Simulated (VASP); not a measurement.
# Li$_{4}$GeN$_{2}$: geometry relaxation (part 1 of 5)

The run: geometry relaxation of Li$_{4}$GeN$_{2}$ (7 atoms in the cell). Method and program: Kohn-Sham DFT of a periodic cell, PBE, VASP PAW PBE potentials, recommended, no spin polarisation (VASP 6.6.1).

The structure was built on a prototype by a generator; it need not be a known phase.

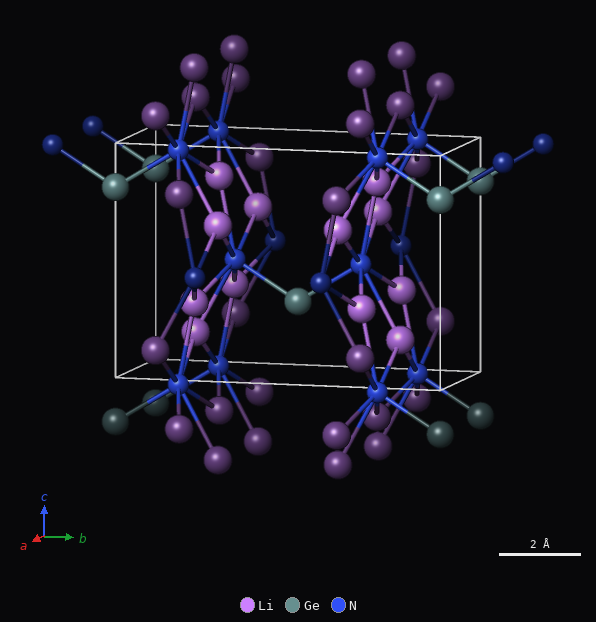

**Figure 1.** The input geometry (ball-and-stick view of the cell 2 times as large as that of the calculation, set on its symmetry axes, seen slightly off an axis; neighbours outside the cell are drawn fainter).

## Results in brief

```csv
quantity,value
outcome,converged
space group (tolerance 0.01 Å),Imm2 (44)
electrons treated,36
free energy,−31.3396 eV
Fermi energy,2.994 eV
gap on the k-point mesh,none (metallic)
pressure,−0.01 GPa
final volume,82.07 Å³
largest force (length of the vector) at the end,0.010 eV/Å
final cell,"a = 5.728 Å, b = 5.728 Å, c = 5.728 Å, α = 145.32°, β = 63.07°, γ = 129.09°"
hardware,"8 threads of AMD EPYC (Zen 5), 192 GiB of memory available, shared host"
wall time,17 min (CPU time 2.2 h)
peak memory,0.53 GiB
```

## Notes

The volume changed by more than 5 % on the plane waves of the start, so the result carries a basis error; a second relaxation from the end is advised.

## INCAR
```
PREC = Accurate
ENCUT = 520
EDIFF = 1E-6
ISMEAR = 0
SIGMA = 0.1
LREAL = F
LASPH = T
NELM = 120
ALGO = Normal
ISIF = 3
LWAVE = F
LCHARG = F
GGA = PE
IBRION = 2
NSW = 90
EDIFFG = -0.01
KPAR = 8
```

## KPOINTS
```
Automatic mesh
0
Gamma
  10 10 10
```

## POSCAR
```
Li4GeN2
1.0
   -1.7870000000      4.2150000000      2.9510000000
    1.7870000000     -4.2150000000      2.9510000000
    1.7870000000      4.2150000000     -2.9510000000
Li Ge N
4 1 2
Direct
    0.3505226700      0.6657065400      0.6848161300
    0.0922327600      0.3344628900      0.7577698700
    0.9808904100      0.6657065400      0.3151838700
    0.5766930200      0.3344628900      0.2422301300
    0.8126059000      0.8126059000      0.0000000000
    0.1750073700      0.9815316800      0.1934756800
    0.7880560000      0.9815316800      0.8065243200
```

Command:
```bash
cat potpaw_PBE.64/Li_sv/POTCAR potpaw_PBE.64/Ge_d/POTCAR potpaw_PBE.64/N/POTCAR > POTCAR
mpirun -np 8 vasp_std > vasp.out
```

## OSZICAR
```
N       E                     dE             d eps       ncg     rms          rms(c)
DAV:   1     0.306562676130E+03    0.30656E+03   -0.17948E+04  8400   0.273E+03
DAV:   2     0.203446977445E+02   -0.28622E+03   -0.27743E+03  8240   0.670E+02
DAV:   3    -0.277543373248E+02   -0.48099E+02   -0.47494E+02  9424   0.174E+02
DAV:   4    -0.372698144463E+02   -0.95155E+01   -0.94891E+01 14726   0.594E+01
DAV:   5    -0.377436377715E+02   -0.47382E+00   -0.47370E+00  9934   0.154E+01    0.135E+01
DAV:   6    -0.304861927648E+02    0.72574E+01   -0.40800E+01 12290   0.503E+01    0.570E+00
DAV:   7    -0.304512660392E+02    0.34927E-01   -0.37705E+00  9344   0.113E+01    0.329E+00
DAV:   8    -0.303276852381E+02    0.12358E+00   -0.71129E-01 10282   0.686E+00    0.790E-01
DAV:   9    -0.303133585657E+02    0.14327E-01   -0.12125E-01 11604   0.271E+00    0.462E-01
DAV:  10    -0.303164102211E+02   -0.30517E-02   -0.15276E-02 10036   0.101E+00    0.121E-01
DAV:  11    -0.303166156763E+02   -0.20546E-03   -0.27673E-03  9952   0.378E-01    0.438E-02
DAV:  12    -0.303167451936E+02   -0.12952E-03   -0.63251E-04 10872   0.163E-01    0.290E-02
DAV:  13    -0.303167490154E+02   -0.38218E-05   -0.15526E-04 11908   0.925E-02    0.922E-03
DAV:  14    -0.303167521954E+02   -0.31801E-05   -0.17163E-05 10416   0.386E-02    0.457E-03
DAV:  15    -0.303167522123E+02   -0.16894E-07   -0.21637E-06  7304   0.146E-02
   1 F= -.30316752E+02 E0= -.30316752E+02  d E =-.303168E+02
       N       E                     dE             d eps       ncg     rms          rms(c)
DAV:   1    -0.303570249239E+02   -0.40273E-01   -0.11608E+01  7524   0.280E+01    0.847E-01
DAV:   2    -0.303700530268E+02   -0.13028E-01   -0.24865E-01  9486   0.436E+00    0.498E-01
DAV:   3    -0.303647118822E+02    0.53411E-02   -0.18863E-02 13140   0.111E+00    0.162E-01
DAV:   4    -0.303645554714E+02    0.15641E-03   -0.31173E-03  9456   0.366E-01    0.530E-02
DAV:   5    -0.303645632940E+02   -0.78226E-05   -0.36284E-04 11994   0.148E-01    0.318E-02
DAV:   6    -0.303645614662E+02    0.18278E-05   -0.66831E-05 12596   0.508E-02    0.925E-03
DAV:   7    -0.303645625079E+02   -0.10417E-05   -0.80733E-06  8176   0.207E-02    0.357E-03
DAV:   8    -0.303645626025E+02   -0.94623E-07   -0.11212E-06  5530   0.883E-03
   2 F= -.30364563E+02 E0= -.30364563E+02  d E =-.478104E-01
       N       E                     dE             d eps       ncg     rms          rms(c)
DAV:   1    -0.303731955816E+02   -0.86331E-02   -0.12394E+01  7524   0.290E+01    0.880E-01
DAV:   2    -0.303875621439E+02   -0.14367E-01   -0.27109E-01  9480   0.458E+00    0.517E-01
DAV:   3    -0.303817655515E+02    0.57966E-02   -0.20631E-02 13166   0.116E+00    0.169E-01
DAV:   4    -0.303815821949E+02    0.18336E-03   -0.34105E-03  9442   0.381E-01    0.550E-02
DAV:   5    -0.303815899428E+02   -0.77479E-05   -0.37115E-04 11892   0.148E-01    0.332E-02
DAV:   6    -0.303815871493E+02    0.27935E-05   -0.67220E-05 12630   0.523E-02    0.948E-03
DAV:   7    -0.303815883261E+02   -0.11768E-05   -0.92431E-06  8496   0.215E-02    0.380E-03
DAV:   8    -0.303815884344E+02   -0.10826E-06   -0.12524E-06  5612   0.920E-03
   3 F= -.30381588E+02 E0= -.30381588E+02  d E =-.648362E-01
       N       E                     dE             d eps       ncg     rms          rms(c)
DAV:   1    -0.304104478422E+02   -0.28860E-01   -0.55431E+00  7524   0.209E+01    0.749E-01
DAV:   2    -0.304133837646E+02   -0.29359E-02   -0.12962E-01  9228   0.353E+00    0.435E-01
DAV:   3    -0.304102296577E+02    0.31541E-02   -0.16525E-02 12986   0.131E+00    0.152E-01
DAV:   4    -0.304100148445E+02    0.21481E-03   -0.24486E-03  9878   0.331E-01    0.757E-02
DAV:   5    -0.304099702355E+02    0.44609E-04   -0.29710E-04 12994   0.127E-01    0.305E-02
DAV:   6    -0.304099664202E+02    0.38153E-05   -0.57711E-05 11268   0.818E-02    0.116E-02
DAV:   7    -0.304099666920E+02   -0.27177E-06   -0.14295E-05 11550   0.247E-02    0.362E-03
DAV:   8    -0.304099669942E+02   -0.30223E-06   -0.10364E-06  4926   0.955E-03
   4 F= -.30409967E+02 E0= -.30409967E+02  d E =-.283786E-01
       N       E                     dE             d eps       ncg     rms          rms(c)
DAV:   1    -0.304264490382E+02   -0.16482E-01   -0.48396E+01  7524   0.622E+01    0.222E+00
DAV:   2    -0.304765715735E+02   -0.50123E-01   -0.13599E+00 10270   0.107E+01    0.134E+00
DAV:   3    -0.304493967070E+02    0.27175E-01   -0.16306E-01 12160   0.404E+00    0.536E-01
DAV:   4    -0.304460340290E+02    0.33627E-02   -0.27222E-02 10214   0.115E+00    0.270E-01
DAV:   5    -0.304453400176E+02    0.69401E-03   -0.27320E-03 13348   0.454E-01    0.928E-02
DAV:   6    -0.304453307258E+02    0.92918E-05   -0.69860E-04 11868   0.256E-01    0.309E-02
DAV:   7    -0.304453394180E+02   -0.86921E-05   -0.84094E-05 13376   0.674E-02    0.113E-02
DAV:   8    -0.304453409998E+02   -0.15818E-05   -0.67577E-06 10236   0.224E-02    0.566E-03
DAV:   9    -0.304453416719E+02   -0.67213E-06   -0.75687E-07  5670   0.921E-03
   5 F= -.30445342E+02 E0= -.30445342E+02  d E =-.637532E-01
       N       E                     dE             d eps       ncg     rms          rms(c)
DAV:   1    -0.304669289391E+02   -0.21588E-01   -0.49459E+00  7524   0.186E+01    0.688E-01
DAV:   2    -0.304701665884E+02   -0.32376E-02   -0.86968E-02  9120   0.297E+00    0.411E-01
DAV:   3    -0.304682359381E+02    0.19307E-02   -0.91380E-03 13510   0.103E+00    0.732E-02
DAV:   4    -0.304682963965E+02   -0.60458E-04   -0.90860E-04  9250   0.211E-01    0.352E-02
DAV:   5    -0.304682999911E+02   -0.35946E-05   -0.72309E-05 10974   0.631E-02    0.173E-02
DAV:   6    -0.304683020564E+02   -0.20653E-05   -0.12539E-05 11400   0.272E-02    0.382E-03
DAV:   7    -0.304683022958E+02   -0.23937E-06   -0.17354E-06  7284   0.106E-02
   6 F= -.30468302E+02 E0= -.30468302E+02  d E =-.229606E-01
       N       E                     dE             d eps       ncg     rms          rms(c)
DAV:   1    -0.305032919172E+02   -0.34990E-01   -0.43878E+01  7524   0.554E+01    0.211E+00
DAV:   2    -0.305529764642E+02   -0.49685E-01   -0.10200E+00 10550   0.887E+00    0.124E+00
DAV:   3    -0.305378662856E+02    0.15110E-01   -0.84273E-02 12710   0.279E+00    0.350E-01
DAV:   4    -0.305373604123E+02    0.50587E-03   -0.92580E-03 12176   0.830E-01    0.116E-01
DAV:   5    -0.305373427826E+02    0.17630E-04   -0.77059E-04  9546   0.206E-01    0.530E-02
DAV:   6    -0.305373662650E+02   -0.23482E-04   -0.23123E-04 14380   0.987E-02    0.129E-02
DAV:   7    -0.305373700648E+02   -0.37999E-05   -0.24663E-05 10594   0.354E-02    0.762E-03
DAV:   8    -0.305373718517E+02   -0.17868E-05   -0.23185E-06  7642   0.120E-02    0.155E-03
DAV:   9    -0.305373720212E+02   -0.16950E-06   -0.34340E-07  5112   0.569E-03
   7 F= -.30537372E+02 E0= -.30537372E+02  d E =-.920303E-01
       N       E                     dE             d eps       ncg     rms          rms(c)
DAV:   1    -0.302904059471E+02    0.24697E+00   -0.16673E+02  7524   0.109E+02    0.451E+00
DAV:   2    -0.306918670310E+02   -0.40146E+00   -0.64896E+00 10546   0.185E+01    0.248E+00
DAV:   3    -0.306838471665E+02    0.80199E-02   -0.69314E-01 12818   0.604E+00    0.110E+00
DAV:   4    -0.306718809644E+02    0.11966E-01   -0.64706E-02 12714   0.242E+00    0.329E-01
DAV:   5    -0.306713543756E+02    0.52659E-03   -0.60094E-03 11860   0.638E-01    0.130E-01
DAV:   6    -0.306714062054E+02   -0.51830E-04   -0.13692E-03 14622   0.227E-01    0.336E-02
DAV:   7    -0.306714384551E+02   -0.32250E-04   -0.18618E-04 11316   0.908E-02    0.149E-02
DAV:   8    -0.306714428685E+02   -0.44135E-05   -0.19353E-05 11996   0.333E-02    0.479E-03
DAV:   9    -0.306714434949E+02   -0.62638E-06   -0.12949E-06  6358   0.964E-03
   8 F= -.30671443E+02 E0= -.30671382E+02  d E =-.226102E+00
       N       E                     dE             d eps       ncg     rms          rms(c)
DAV:   1    -0.275240546089E+02    0.31474E+01   -0.57289E+02  7524   0.207E+02    0.102E+01
DAV:   2    -0.303739800433E+02   -0.28499E+01   -0.41621E+01 10586   0.413E+01    0.522E+00
DAV:   3    -0.309434400693E+02   -0.56946E+00   -0.80481E+00 14060   0.154E+01    0.286E+00
DAV:   4    -0.308547916860E+02    0.88648E-01   -0.34184E-01 10240   0.512E+00    0.128E+00
DAV:   5    -0.308347492347E+02    0.20042E-01   -0.59052E-02 13694   0.243E+00    0.245E-01
DAV:   6    -0.308362725802E+02   -0.15233E-02   -0.16156E-02 11460   0.860E-01    0.123E-01
DAV:   7    -0.308364343609E+02   -0.16178E-03   -0.10015E-03 11976   0.241E-01    0.371E-02
DAV:   8    -0.308364497937E+02   -0.15433E-04   -0.44253E-05 10938   0.510E-02    0.673E-03
DAV:   9    -0.308364517872E+02   -0.19935E-05   -0.70380E-06 10312   0.199E-02    0.289E-03
DAV:  10    -0.308364517662E+02    0.21007E-07   -0.48322E-07  5742   0.727E-03
   9 F= -.30836452E+02 E0= -.30834532E+02  d E =-.391110E+00
       N       E                     dE             d eps       ncg     rms          rms(c)
DAV:   1    -0.308652596538E+02   -0.28808E-01   -0.54265E+00  7524   0.202E+01    0.741E-01
DAV:   2    -0.308642413615E+02    0.10183E-02   -0.10495E-01  8814   0.332E+00    0.388E-01
DAV:   3    -0.308627750776E+02    0.14663E-02   -0.95241E-03 13210   0.965E-01    0.172E-01
DAV:   4    -0.308623962491E+02    0.37883E-03   -0.11874E-03 12498   0.350E-01    0.387E-02
DAV:   5    -0.308623871392E+02    0.91099E-05   -0.26344E-04 10660   0.118E-01    0.197E-02
DAV:   6    -0.308623861284E+02    0.10108E-05   -0.16629E-05  9566   0.363E-02    0.898E-03
DAV:   7    -0.308623862673E+02   -0.13891E-06   -0.34554E-06  7526   0.144E-02
  10 F= -.30862386E+02 E0= -.30860472E+02  d E =-.259345E-01
       N       E                     dE             d eps       ncg     rms          rms(c)
DAV:   1    -0.309454869544E+02   -0.83101E-01   -0.48676E+01  7524   0.602E+01    0.233E+00
DAV:   2    -0.309410555313E+02    0.44314E-02   -0.10820E+00  8604   0.992E+00    0.118E+00
DAV:   3    -0.309327722857E+02    0.82832E-02   -0.12519E-01 14828   0.315E+00    0.538E-01
DAV:   4    -0.309282778900E+02    0.44944E-02   -0.77480E-03 12512   0.104E+00    0.107E-01
DAV:   5    -0.309282806410E+02   -0.27510E-05   -0.12741E-03 10788   0.304E-01    0.520E-02
DAV:   6    -0.309282729583E+02    0.76827E-05   -0.14422E-04  9524   0.923E-02    0.231E-02
DAV:   7    -0.309282765172E+02   -0.35589E-05   -0.20306E-05 12790   0.355E-02    0.708E-03
DAV:   8    -0.309282769175E+02   -0.40035E-06   -0.17365E-06  6854   0.120E-02
  11 F= -.30928277E+02 E0= -.30926356E+02  d E =-.918252E-01
       N       E                     dE             d eps       ncg     rms          rms(c)
DAV:   1    -0.308648187723E+02    0.63458E-01   -0.18910E+02  7524   0.119E+02    0.508E+00
DAV:   2    -0.310343449955E+02   -0.16953E+00   -0.69484E+00 10084   0.211E+01    0.243E+00
DAV:   3    -0.310144410693E+02    0.19904E-01   -0.58863E-01 13248   0.674E+00    0.121E+00
DAV:   4    -0.309914036345E+02    0.23037E-01   -0.60032E-02 12150   0.285E+00    0.260E-01
DAV:   5    -0.309912418898E+02    0.16174E-03   -0.65739E-03 11066   0.802E-01    0.119E-01
DAV:   6    -0.309912221685E+02    0.19721E-04   -0.86879E-04 11770   0.247E-01    0.443E-02
DAV:   7    -0.309912338653E+02   -0.11697E-04   -0.96636E-05 11844   0.863E-02    0.158E-02
DAV:   8    -0.309912357265E+02   -0.18612E-05   -0.14707E-05 11268   0.334E-02    0.609E-03
DAV:   9    -0.309912367109E+02   -0.98437E-06   -0.13334E-06  5940   0.110E-02
  12 F= -.30991237E+02 E0= -.30988901E+02  d E =-.154785E+00
       N       E                     dE             d eps       ncg     rms          rms(c)
DAV:   1    -0.310741131237E+02   -0.82877E-01   -0.35157E+00  8120   0.193E+01    0.117E+00
DAV:   2    -0.310514777706E+02    0.22635E-01   -0.13797E-01 10780   0.431E+00    0.552E-01
DAV:   3    -0.310464542426E+02    0.50235E-02   -0.13536E-02 10274   0.174E+00    0.256E-01
DAV:   4    -0.310453458275E+02    0.11084E-02   -0.20102E-03 10288   0.398E-01    0.812E-02
DAV:   5    -0.310452920395E+02    0.53788E-04   -0.28331E-04 12664   0.161E-01    0.267E-02
DAV:   6    -0.310452924709E+02   -0.43143E-06   -0.70057E-05  9838   0.533E-02    0.120E-02
DAV:   7    -0.310452905996E+02    0.18713E-05   -0.16226E-05  8644   0.277E-02    0.355E-03
DAV:   8    -0.310452904355E+02    0.16407E-06   -0.60228E-07  4716   0.708E-03
  13 F= -.31045290E+02 E0= -.31042996E+02  d E =-.540537E-01
       N       E                     dE             d eps       ncg     rms          rms(c)
DAV:   1    -0.314189427703E+02   -0.37365E+00   -0.31869E+01  7584   0.560E+01    0.357E+00
DAV:   2    -0.312058982452E+02    0.21304E+00   -0.11849E+00 10870   0.124E+01    0.170E+00
DAV:   3    -0.311570450279E+02    0.48853E-01   -0.11953E-01 10048   0.532E+00    0.764E-01
DAV:   4    -0.311474026837E+02    0.96423E-02   -0.19030E-02 10352   0.117E+00    0.251E-01
DAV:   5    -0.311468823558E+02    0.52033E-03   -0.26672E-03 13274   0.478E-01    0.872E-02
DAV:   6    -0.311468694624E+02    0.12893E-04   -0.70301E-04  9328   0.170E-01    0.392E-02
DAV:   7    -0.311468520532E+02    0.17409E-04   -0.15191E-04 10114   0.910E-02    0.109E-02
DAV:   8    -0.311468521129E+02   -0.59695E-07   -0.60508E-06  8200   0.191E-02
  14 F= -.31146852E+02 E0= -.31144670E+02  d E =-.155615E+00
       N       E                     dE             d eps       ncg     rms          rms(c)
DAV:   1    -0.321865753270E+02   -0.10397E+01   -0.13049E+02  7578   0.110E+02    0.755E+00
DAV:   2    -0.312924945680E+02    0.89408E+00   -0.51535E+00 10902   0.241E+01    0.357E+00
DAV:   3    -0.310845630754E+02    0.20793E+00   -0.51092E-01 10988   0.112E+01    0.167E+00
DAV:   4    -0.310413290054E+02    0.43234E-01   -0.90622E-02 10102   0.270E+00    0.560E-01
DAV:   5    -0.310386433052E+02    0.26857E-02   -0.12474E-02 12338   0.130E+00    0.176E-01
DAV:   6    -0.310386316221E+02    0.11683E-04   -0.11199E-03 10662   0.258E-01    0.650E-02
DAV:   7    -0.310386154530E+02    0.16169E-04   -0.21298E-04 10652   0.104E-01    0.215E-02
DAV:   8    -0.310386140729E+02    0.13801E-05   -0.28704E-05 11000   0.380E-02    0.360E-03
DAV:   9    -0.310386138297E+02    0.24324E-06   -0.21720E-06  7354   0.158E-02
  15 F= -.31038614E+02 E0= -.31036592E+02  d E =-.473771E-01
       N       E                     dE             d eps       ncg     rms          rms(c)
DAV:   1    -0.318260966940E+02   -0.78748E+00   -0.77311E+01 10994   0.105E+02    0.547E+00
DAV:   2    -0.313127973035E+02    0.51330E+00   -0.33812E+00 11990   0.192E+01    0.265E+00
DAV:   3    -0.311913436757E+02    0.12145E+00   -0.24896E-01  9948   0.789E+00    0.127E+00
DAV:   4    -0.311616164477E+02    0.29727E-01   -0.48619E-02 10752   0.218E+00    0.356E-01
DAV:   5    -0.311604101070E+02    0.12063E-02   -0.92679E-03 11922   0.118E+00    0.115E-01
DAV:   6    -0.311604261857E+02   -0.16079E-04   -0.99910E-04 11682   0.306E-01    0.536E-02
DAV:   7    -0.311604101742E+02    0.16012E-04   -0.16865E-04 10468   0.929E-02    0.193E-02
DAV:   8    -0.311604097754E+02    0.39888E-06   -0.17745E-05 10688   0.367E-02    0.349E-03
DAV:   9    -0.311604095617E+02    0.21364E-06   -0.20423E-06  6318   0.165E-02
  16 F= -.31160410E+02 E0= -.31158275E+02  d E =-.169173E+00
       N       E                     dE             d eps       ncg     rms          rms(c)
DAV:   1    -0.311746132625E+02   -0.14203E-01   -0.35747E+00  7524   0.166E+01    0.383E-01
DAV:   2    -0.311791185396E+02   -0.45053E-02   -0.69671E-02  9520   0.238E+00    0.208E-01
DAV:   3    -0.311786350137E+02    0.48353E-03   -0.49575E-03 12548   0.649E-01    0.676E-02
DAV:   4    -0.311785770183E+02    0.57995E-04   -0.40130E-04 11888   0.158E-01    0.262E-02
DAV:   5    -0.311785699504E+02    0.70679E-05   -0.42579E-05 10794   0.458E-02    0.144E-02
DAV:   6    -0.311785681860E+02    0.17644E-05   -0.69946E-06 10000   0.321E-02    0.382E-03
DAV:   7    -0.311785683084E+02   -0.12239E-06   -0.14715E-06  6276   0.956E-03
  17 F= -.31178568E+02 E0= -.31176433E+02  d E =-.181587E-01
       N       E                     dE             d eps       ncg     rms          rms(c)
DAV:   1    -0.311649788516E+02    0.13589E-01   -0.24378E+01  7524   0.432E+01    0.105E+00
DAV:   2    -0.312005643959E+02   -0.35586E-01   -0.53891E-01 10392   0.637E+00    0.547E-01
DAV:   3    -0.311974714565E+02    0.30929E-02   -0.33755E-02 12010   0.162E+00    0.182E-01
DAV:   4    -0.311969391382E+02    0.53232E-03   -0.29579E-03 12036   0.512E-01    0.632E-02
DAV:   5    -0.311968911031E+02    0.48035E-04   -0.22629E-04 11188   0.126E-01    0.372E-02
DAV:   6    -0.311968736166E+02    0.17487E-04   -0.44034E-05 11130   0.777E-02    0.745E-03
DAV:   7    -0.311968744968E+02   -0.88020E-06   -0.97956E-06 10530   0.277E-02
  18 F= -.31196874E+02 E0= -.31194748E+02  d E =-.364649E-01
       N       E                     dE             d eps       ncg     rms          rms(c)
DAV:   1    -0.312027689963E+02   -0.58954E-02   -0.62071E-01  7524   0.622E+00    0.839E-02
DAV:   2    -0.312036749748E+02   -0.90598E-03   -0.98440E-03  8684   0.792E-01    0.436E-02
DAV:   3    -0.312037053267E+02   -0.30352E-04   -0.76154E-04 12802   0.196E-01    0.191E-02
DAV:   4    -0.312037050554E+02    0.27127E-06   -0.30574E-05 11202   0.405E-02    0.748E-03
DAV:   5    -0.312037046520E+02    0.40336E-06   -0.11582E-06  6982   0.108E-02
  19 F= -.31203705E+02 E0= -.31201580E+02  d E =-.683016E-02
       N       E                     dE             d eps       ncg     rms          rms(c)
```
